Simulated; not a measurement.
# Quasiparticle gap of Si5BPC5 (zincblende [110] superlattice), part 2 of 3

Aim: the quasiparticle gap of Si5BPC5 (zincblende [110] superlattice), starting from PBEsol.

PBEsol, then G0W0 on it, plane waves, PAW. Known limits of the many-body steps: finite bands, screening cutoff and k mesh; no spin-orbit coupling in G0W0.

So far: Starting point; Relaxation.

## (3) Bands along the symmetry lines

Level of this step: DFT, PBEsol, plane waves, PAW; PAW set soft_1.

Levels along a band path and on the mesh show where this functional puts the band edges.

File input.yaml:

```yaml
crystal:
  lattice:
    - [3.1040577841, 0.0, 0.0]
    - [0.0, 4.4176228457, 1.0201e-06]
    - [0.0, 2.1064e-06, 9.314878733]
  atoms:
    - { symbol: B, position: [0.0, -0.0630640916, 0.0879521971] }
    - { symbol: P, position: [0.5, 0.1993212599, 0.0879523913] }
    - { symbol: Si, position: [0.5, 0.5206301293, 0.2680755177] }
    - { symbol: C, position: [0.0, 0.7590498563, 0.2506720883] }
    - { symbol: Si, position: [0.0, 0.0104186421, 0.4199577957] }
    - { symbol: C, position: [0.5, 0.258045131, 0.425786261] }
    - { symbol: Si, position: [0.5, 0.5090538712, 0.5879529891] }
    - { symbol: C, position: [0.0, 0.7584025738, 0.5879516152] }
    - { symbol: Si, position: [0.0, 0.0104173392, 0.7559473757] }
    - { symbol: C, position: [0.5, 0.2580448968, 0.750119737] }
    - { symbol: Si, position: [0.5, 0.5206316804, 0.9078289643] }
    - { symbol: C, position: [0.0, 0.7590487117, 0.9252326099] }
kpoints:
  mp_grid: { grid: [8, 6, 4] }
  band_path:
    path:
      - [0.0, 0.0, 0.0]
      - [-0.5, 0.0, 0.0]
      - [-0.5, 0.0, 0.5]
      - [0.0, 0.0, 0.5]
      - [0.0, 0.0, 0.0]
      - [0.0, -0.5, 0.5]
      - [-0.5, -0.5, 0.5]
      - [-0.5, 0.0, 0.0]
      - [-0.5, -0.5, 0.0]
      - [0.0, -0.5, 0.0]
      - [0.0, 0.0, 0.0]
    npoints: 10
hamiltonian:
  xc: pbesol
  pseudopotentials: { kind: paw, paw: { folder: soft_1 }, xc_functional: pbe }
scf:
  occupations: { method: fermi_dirac, width: 0.02 }
  n_extra_bands: 8
output:
  eigenvalues: true
  forces: true
  stress: true
  write_density: true
  write_potential: true
  elf: true
  volumetric_format: npy
```

The run is started by

```bash
$ dft run input.yaml --threads 4 --pin off --max-ram 17510MiB --backend cpu --events-out ev --progress --plain --runs-dir out
```

Numbers of over 12 decimals in the logs are rounded to 6 here.

Output:

```text
Warning: the atoms were moved onto the symmetric positions of the space group found under crystal.symmetry.tolerance 1.0e-5 (fractional; no operation is sought that the atoms, as they stand in a round, miss by more than twice it, and no atom is moved by as much as it), and the run uses the moved positions. Before a round's move an operation carried an atom to 1.58e-5 Å from where it should land, the largest such dist [...]
[...]
Crystal: 12 atoms, lattice volume = 127.731 Å³
Basis set: ecut = 420 eV, 2479 PW (Γ), exchange–correlation on 48×60×128 points (8 copies of the dense FFT grid, shifted against one another)
Bands: 32, of which v1, the nominal top of the filled ones, is band 24 counted from 1 (23 counted from 0)
Symmetry: 4 space group operations
[...]
k-points: 60 of 192 (time reversal used)
[...]
SCF iter   1: F=—  HF=-5242.969599 eV  |F-HF|=—  |Δ(HF+E_count)|=         —  Δρ=1.19e-1  dr2=2.24e1  ethr=3.10e-3  ⟨swp⟩=9.0  Hψ=11218  notcnv=0
[...]
SCF iter   8: F=-5235.938447 eV  HF=-5235.938447 eV  |F-HF|=2.12e-9  |Δ(HF+E_count)|=   2.42e-8  Δρ=4.24e-6  dr2=1.80e-8  ethr=2.08e-10  ⟨swp⟩=20.5  Hψ=18483  notcnv=0
SCF 1 converged in 8 iterations: F = -5235.938447 eV  dr2 = 1.80e-8
[...]
NSCF: frozen V_eff on 101 k-points
SCF converged after 8 iterations
Free energy (F): -5235.938447 eV
[...]
Internal energy: -5235.938441 eV  (E = F + TS)
E sigma→0 (E₀):  -5235.938444 eV
Entropy (-TS):   -0.000007 eV (-0.001 meV/atom)
Fermi energy:    10.105173 eV
[...]
--- Forces (eV/Å), atoms counted from 1 ---
  atom   1  B      0.00000000    -0.00741524    -0.00000000
  atom   2  P      0.00000000     0.00572493     0.00000000
  atom   3  Si     0.00000000     0.00208598    -0.00338141
  atom   4  C      0.00000000     0.00218620     0.00050752
  atom   5  Si     0.00000000    -0.00258196    -0.00227630
  atom   6  C     -0.00000000    -0.00545373    -0.00083949
  atom   7  Si     0.00000000     0.00615235     0.00000000
  atom   8  C      0.00000000     0.00308520     0.00000000
  atom   9  Si    -0.00000000    -0.00258196     0.00227630
  atom  10  C     -0.00000000    -0.00545373     0.00083949
  atom  11  Si     0.00000000     0.00208598     0.00338141
  atom  12  C      0.00000000     0.00218620    -0.00050752
  max |Σ_I F_I| component: 2.02e-5 eV/Å
--- Stress (GPa, compression-positive) ---
       -0.066868      -0.000000       0.000000
        0.000000       0.135941       0.000000
        0.000000       0.000000      -0.135317
  P = ⅓ Tr σ = -0.0221 GPa (-0.221 kbar)
--- Band table (eV; the first three rows and the last of 60) ---
  k-point 0: bands = [... 20 lower, 8.8453, 9.4155, 9.5206, 9.9398, 10.5107, 12.6821, 12.7509, 13.1202, ... 4 higher]
  k-point 1: bands = [... 20 lower, 8.9338, 8.9461, 9.3415, 9.9522, 10.8884, 12.1672, 13.2141, 13.6930, ... 4 higher]
  k-point 2: bands = [... 20 lower, 8.3088, 8.9770, 9.0485, 9.9640, 11.3540, 11.7362, 13.9191, 14.5559, ... 4 higher]
  k-point 59: bands = [... 20 lower, 7.3675, 7.5723, 7.6580, 8.0844, 13.6478, 13.8848, 14.0722, 14.2055, ... 4 higher]
```

It took 15 s on 4 threads of Arm Neoverse V1, shared host; peak memory 0.59 GiB.

Reading the cycles: dr2 is the Hartree energy of the density residual (eV), the measure of convergence; HF is the Harris–Foulkes estimate of the energy, which meets the free energy F at convergence.

This step gave:

| Item | Value |
| --- | --- |
| pressure | -0.02208 GPa |
| filled bands | 24 |
| gap | 0.2647 eV |
| valence top at | B |
| conduction bottom at | D |
| least direct gap | 0.5709 eV |

Over mesh and path the gap is 0.265 eV, from k = (0.000, 0.000, 0.500) to k = (-0.500, 0.000, 0.500). The least direct gap found is 0.571 eV, at k = Γ. The program's warnings for this run: structure snapped to symmetry.

Electronic bands along the path, in eV, zero at the top of the highest nominally filled band:

```
point  band 21  band 22  band 23  band 24  band 25  band 26  band 27  band 28
    Γ    -1.12    -0.55    -0.44    -0.02     0.55     2.72     2.79     3.16
    Z    -3.88    -3.80    -2.28    -1.48     1.28     1.42     1.60     2.09
    D    -3.48    -3.30    -2.95    -2.72     0.26     0.73     2.40     2.68
    B    -1.66    -0.99    -0.92     0.00     1.39     1.77     3.96     4.59
    Γ    -1.12    -0.55    -0.44    -0.02     0.55     2.72     2.79     3.16
    A    -1.93    -1.69    -1.50    -0.93     3.18     3.66     3.80     3.93
    E    -2.60    -2.39    -2.31    -1.88     3.68     3.92     4.11     4.24
    Z    -3.88    -3.80    -2.28    -1.48     1.28     1.42     1.60     2.09
   C2    -2.18    -1.91    -1.53    -1.34     3.47     3.58     4.14     4.38
   Y2    -2.21    -1.80    -1.54    -0.94     2.47     3.04     4.17     4.21
    Γ    -1.12    -0.55    -0.44    -0.02     0.55     2.72     2.79     3.16
```

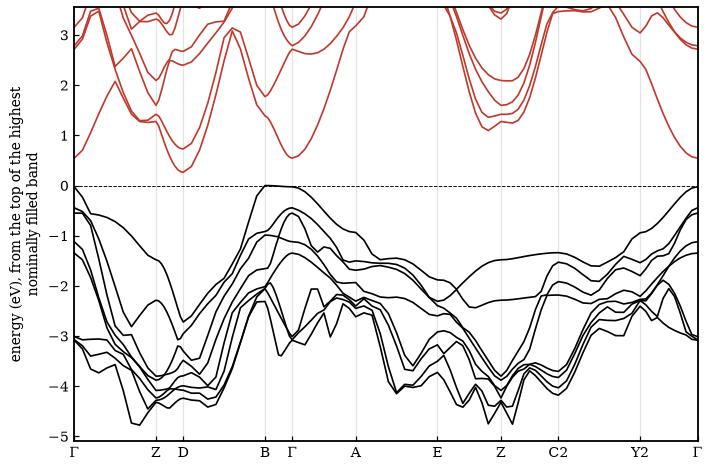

Electronic bands along the path; lines of filled and empty bands in two colours.

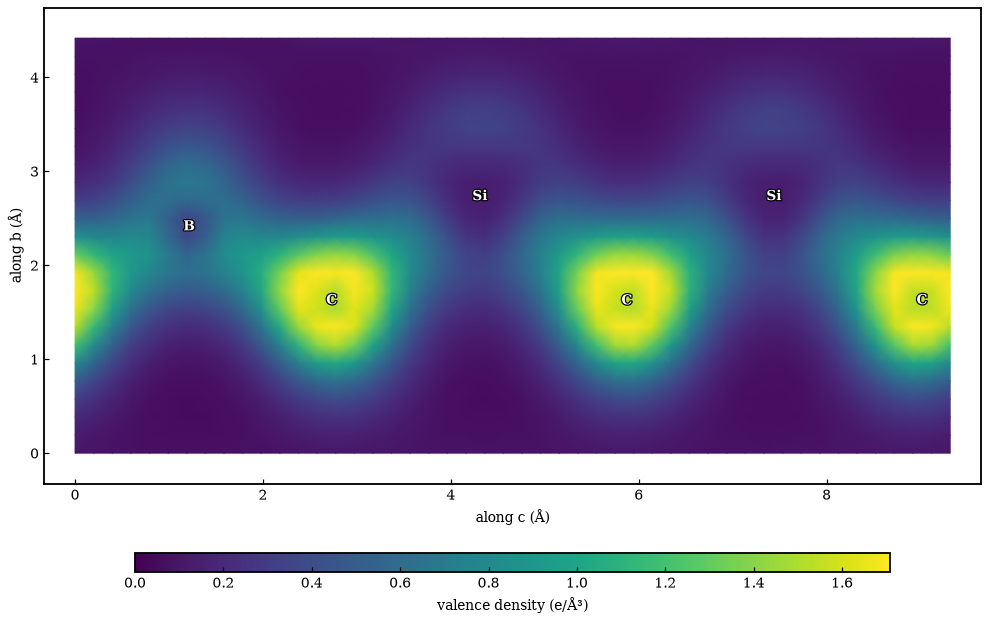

Valence density in the cb plane at fractional x = 0.000, with atoms of B and C and Si within 0.2 Å of it. It is the smooth field of the valence electrons, not physical close to the nuclei. The map starts off the cell's origin, so that atoms lie inside it.

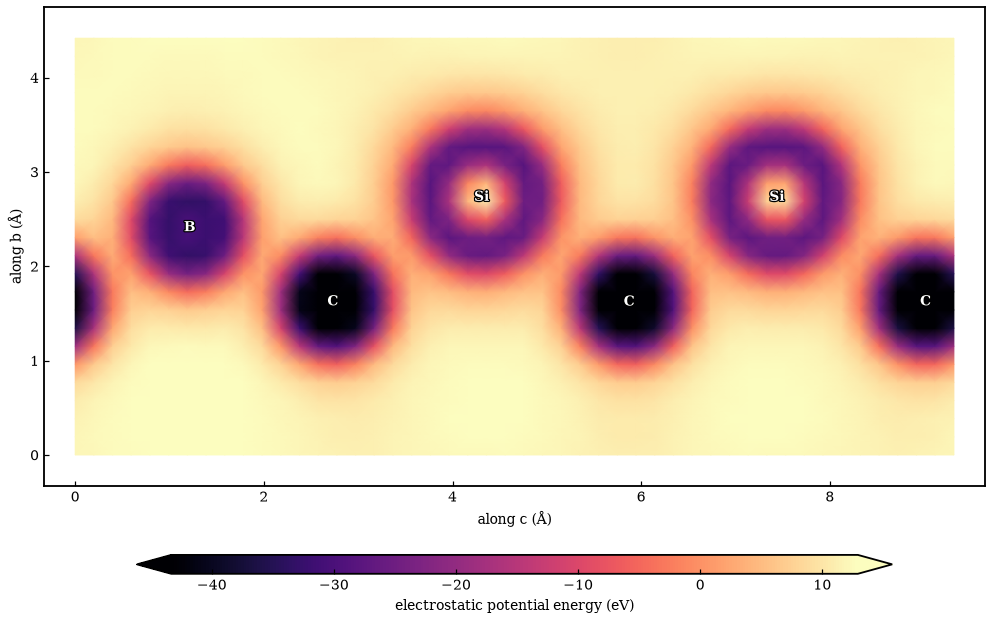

Electrostatic potential energy in the cb plane at fractional x = 0.000, with atoms of B and C and Si within 0.2 Å of it. With pseudopotentials it is smooth inside the atoms' cores, unlike the true potential. The map starts off the cell's origin, so that atoms lie inside it.

(Part 2 of 3 ends here.)

[Paths, hosts, dates, memory and timing lines, banners, echoed tables and standing remarks are left out of the program output.]

[Logs are printed without paths, hosts, clocks, repeated set-up lines and the standing remarks that a program may print on its own settings, such as how far it seeks lower states.]

[Runs of the session that timed out or met a known fault of the program may be left out.]

[Cells called generated may have been cut or substituted from an entry of the Crystallography Open Database or the Materials Project.]

[Hosts, paths, dates, database ids (printed as entryN), source tags and the programs' standing remarks are cut or masked in the printed files.]

[Where an RPA ε∞ is given, it is that of the G0W0 mesh and is not shown converged in it. Names of k-points follow the symmetry that the program found, which can be lower than the space group named. Band edges on a path are those of the sampled points; other points can move an edge, and change direct to indirect where valleys lie close.]

[Hybrid gaps are those of their k-mesh and are not shown converged in it.]
